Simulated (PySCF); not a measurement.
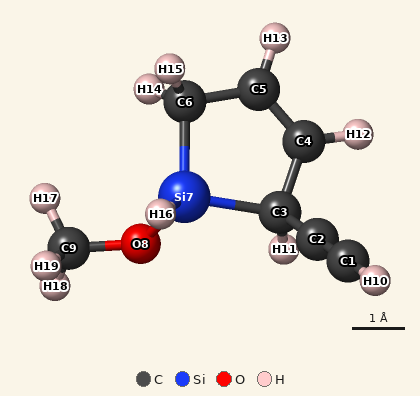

**Figure 1.** The structure as given in the input (ball-and-stick view, seen at a tilt; atoms are numbered from 1 in the order of the input). Bond lengths as drawn: C–C 1.21 to 1.52 Å, C–H 1.07 to 1.11 Å, C–O 1.40 Å, C–Si 1.89 to 1.91 Å, H–Si 1.49 Å and O–Si 1.67 Å.

# C7H10OSi: a changed input and its effect

System: C7H10OSi.
Method of the first run: GIAO PBE0/pcSseg-1 NMR shielding, non-relativistic, IEF-PCM benzene (PySCF 2.14.0).

The geometry comes from this level: PBE0-D3(BJ)/def2-SVP. Text and figures count atoms from 1; the logs count them from 0 in places.

**Input, the first run**
```
{"job": {"kind": "nmr", "xc": "PBE0", "basis": "pcSseg-1", "solvent": "benzene", "pop": true}, "charge": 0, "multiplicity": 1}
C     -2.878797    -0.162612    -2.764549
C     -2.113463    -0.468445    -1.875198
C     -1.193557    -0.801820    -0.801289
C     -1.818334    -0.734956     0.579151
C     -1.282569     0.073162     1.503941
C     -0.077913     0.909525     1.161754
Si     0.278541     0.396804    -0.623589
O      1.672835    -0.498436    -0.791093
C      2.971363     0.021359    -0.763640
H     -3.555680     0.102079    -3.554809
H     -0.774187    -1.809590    -0.985575
H     -2.701000    -1.347088     0.789926
H     -1.717588     0.129889     2.508205
H      0.772802     0.684294     1.829355
H     -0.286107     1.987103     1.281041
H      0.291048     1.526439    -1.600397
H      3.225870     0.456600     0.221039
H      3.684175    -0.792629    -0.965428
H      3.121792     0.803183    -1.531119
```

The first line tells a small driver script what to run in PySCF; the rest is the geometry in Å.

Command:
```bash
OMP_NUM_THREADS=1 python <driver script> task.json out
```

Hardware: 1 CPU thread, shared host.

**Output (the first run)**
```
coarse grid: 16512 points
cycle   1  E = -636.6702470471  dE =  1.163e+00  |g| = 7.242e-01  |ddm| = 4.109e+00
cycle   2  E = -636.5737081163  dE =  9.654e-02  |g| = 1.033e+00  |ddm| = 1.688e+00
cycle   3  E = -636.7740717422  dE = -2.004e-01  |g| = 1.379e-01  |ddm| = 1.144e+00
cycle   4  E = -636.7777268766  dE = -3.655e-03  |g| = 3.729e-02  |ddm| = 1.464e-01
cycle   5  E = -636.7780073754  dE = -2.805e-04  |g| = 1.768e-02  |ddm| = 4.360e-02
cycle   6  E = -636.7780713588  dE = -6.398e-05  |g| = 7.365e-03  |ddm| = 1.719e-02
cycle   7  E = -636.7780843693  dE = -1.301e-05  |g| = 1.375e-03  |ddm| = 5.824e-03
cycle   8  E = -636.7780848542  dE = -4.849e-07  |g| = 2.676e-04  |ddm| = 1.491e-03
final grid: 155312 points
cycle   9  E = -636.8434136071  dE = -2.829e-05  |g| = 1.042e-02  |ddm| = 3.943e-02
cycle  10  E = -636.8433944335  dE =  1.917e-05  |g| = 1.460e-02  |ddm| = 1.884e-02
cycle  11  E = -636.8434361224  dE = -4.169e-05  |g| = 1.903e-03  |ddm| = 1.173e-02
cycle  12  E = -636.8434368833  dE = -7.610e-07  |g| = 4.039e-04  |ddm| = 1.638e-03
cycle  13  E = -636.8434369117  dE = -2.836e-08  |g| = 2.256e-04  |ddm| = 4.563e-04
cycle  14  E = -636.8434369239  dE = -1.218e-08  |g| = 3.322e-05  |ddm| = 1.876e-04
cycle  15  E = -636.8434369241  dE = -2.262e-10  |g| = 1.024e-05  |ddm| = 3.935e-05
converged SCF energy = -636.8434369241

GIAO shielding tensors (ppm)
atom      isotropic    diamagn.    paramagn.     s11        s22        s33       span
  0 C      111.394     257.547    -146.153     38.664     43.919    251.600    212.935
  1 C       97.112     259.944    -162.832     -6.380      3.068    294.649    301.029
  2 C      161.304     250.945     -89.641    152.796    163.918    167.198     14.402
  3 C       43.861     255.000    -211.139    -67.522     66.585    132.520    200.042
  4 C       43.156     254.925    -211.770    -67.884     56.596    140.755    208.638
  5 C      165.952     256.686     -90.735    153.224    165.672    178.959     25.735
  6 Si     319.412     880.351    -560.938    279.492    324.557    354.188     74.696
  7 O      316.842     398.870     -82.028    262.039    338.426    350.061     88.022
  8 C      131.377     239.522    -108.144    104.260    105.669    184.202     79.942
  9 H       29.238      32.717      -3.479     23.900     24.203     39.612     15.712
 10 H       28.505      29.026      -0.521     24.266     27.389     33.859      9.592
 11 H       25.256      29.775      -4.519     22.990     25.627     27.152      4.163
 12 H       25.163      29.667      -4.504     22.610     25.669     27.209      4.599
 13 H       29.737      31.633      -1.896     25.472     27.887     35.852     10.381
 14 H       29.717      30.461      -0.744     25.736     27.075     36.339     10.603
 15 H       26.082      29.550      -3.468     23.615     24.532     30.100      6.485
 16 H       27.677      27.845      -0.168     22.983     25.913     34.135     11.152
 17 H       27.413      26.175       1.238     23.043     24.911     34.286     11.243
 18 H       27.636      26.563       1.073     23.727     25.127     34.054     10.327
```

For the second run the input was changed thus:
```diff
-"solvent": "benzene"
-"pop": true
+"solvent": "water"
+"pop": false
```

Predict how the results change.

The total energy of the second run is 3.2 kcal/mol lower: the change of the electrostatic solvation energy at this fixed geometry, without cavity or dispersion terms. The HOMO goes from −7.12 to −7.21 eV. The dipole moment goes from 2.33 to 2.77 D. Of all shieldings, the largest change is that of C5, by −2.0 ppm. The SCF takes 14 iterations against 15.

**Output (the second run)**
```
coarse grid: 16512 points
cycle   1  E = -636.6784432239  dE =  1.155e+00  |g| = 7.168e-01  |ddm| = 4.107e+00
cycle   2  E = -636.5914216839  dE =  8.702e-02  |g| = 1.005e+00  |ddm| = 1.626e+00
cycle   3  E = -636.7795615865  dE = -1.881e-01  |g| = 1.324e-01  |ddm| = 1.091e+00
cycle   4  E = -636.7829133696  dE = -3.352e-03  |g| = 3.614e-02  |ddm| = 1.361e-01
cycle   5  E = -636.7831749387  dE = -2.616e-04  |g| = 1.744e-02  |ddm| = 4.036e-02
cycle   6  E = -636.7832398198  dE = -6.488e-05  |g| = 6.354e-03  |ddm| = 1.617e-02
cycle   7  E = -636.7832493837  dE = -9.564e-06  |g| = 1.210e-03  |ddm| = 4.979e-03
final grid: 155312 points
cycle   8  E = -636.8485489911  dE = -2.724e-05  |g| = 1.091e-02  |ddm| = 4.013e-02
cycle   9  E = -636.8485292405  dE =  1.975e-05  |g| = 1.513e-02  |ddm| = 1.946e-02
cycle  10  E = -636.8485738678  dE = -4.463e-05  |g| = 1.610e-03  |ddm| = 1.203e-02
cycle  11  E = -636.8485744004  dE = -5.325e-07  |g| = 1.721e-04  |ddm| = 1.465e-03
cycle  12  E = -636.8485744049  dE = -4.531e-09  |g| = 9.306e-05  |ddm| = 2.346e-04
cycle  13  E = -636.8485744066  dE = -1.674e-09  |g| = 4.351e-05  |ddm| = 8.963e-05
cycle  14  E = -636.8485744070  dE = -4.336e-10  |g| = 1.160e-05  |ddm| = 3.769e-05
converged SCF energy = -636.8485744070

GIAO shielding tensors (ppm)
atom      isotropic    diamagn.    paramagn.     s11        s22        s33       span
  0 C      111.305     256.943    -145.639     38.110     43.646    252.158    214.048
  1 C       95.804     260.509    -164.705     -8.388      1.298    294.500    302.888
  2 C      161.883     251.362     -89.479    153.235    164.840    167.574     14.339
  3 C       45.244     255.168    -209.923    -65.571     68.871    132.433    198.004
  4 C       41.139     255.090    -213.951    -70.490     52.331    141.575    212.066
  5 C      165.528     256.684     -91.156    152.697    164.982    178.906     26.209
  6 Si     318.380     880.359    -561.978    277.825    325.502    351.814     73.990
  7 O      318.329     399.143     -80.814    265.508    338.127    351.350     85.842
  8 C      131.341     239.623    -108.283    103.824    105.262    184.935     81.111
  9 H       28.966      32.556      -3.590     23.539     23.841     39.519     15.980
 10 H       28.458      29.025      -0.567     24.213     27.298     33.862      9.649
 11 H       25.232      29.803      -4.572     22.890     25.693     27.112      4.223
 12 H       24.993      29.584      -4.591     22.493     25.495     26.990      4.498
 13 H       29.567      31.425      -1.859     25.240     27.712     35.749     10.508
 14 H       29.562      30.269      -0.707     25.565     26.893     36.227     10.662
 15 H       26.096      29.606      -3.510     23.634     24.553     30.100      6.466
 16 H       27.522      27.629      -0.108     22.838     25.740     33.987     11.149
 17 H       27.405      26.113       1.292     23.012     24.878     34.324     11.312
 18 H       27.540      26.429       1.111     23.613     25.015     33.993     10.380
```

**The two runs side by side**

| quantity | the first run | the second run |
| --- | --- | --- |
| outcome | converged | converged |
| total energy (hartree) | −636.843437 | −636.848574 |
| HOMO (eV) | −7.12 | −7.21 |
| LUMO (eV) | 0.23 | 0.18 |
| dipole moment (D) | 2.33 | 2.77 |
| shielding of C2 (ppm) | 97.1 | 95.8 |
| shielding of C3 (ppm) | 161.3 | 161.9 |
| shielding of C4 (ppm) | 43.9 | 45.2 |
| shielding of C5 (ppm) | 43.2 | 41.1 |
| shielding of C6 (ppm) | 166.0 | 165.5 |
| shielding of Si7 (ppm) | 319.4 | 318.4 |
| shielding of O8 (ppm) | 316.8 | 318.3 |
| SCF iterations | 15 | 14 |
| basis functions | 210 | 210 |
| wall time (shared host) | 98 s | 89 s |

Hardware for the timed runs behind this: one thread of Intel Xeon at 2.5 GHz. The machines were shared with other jobs.
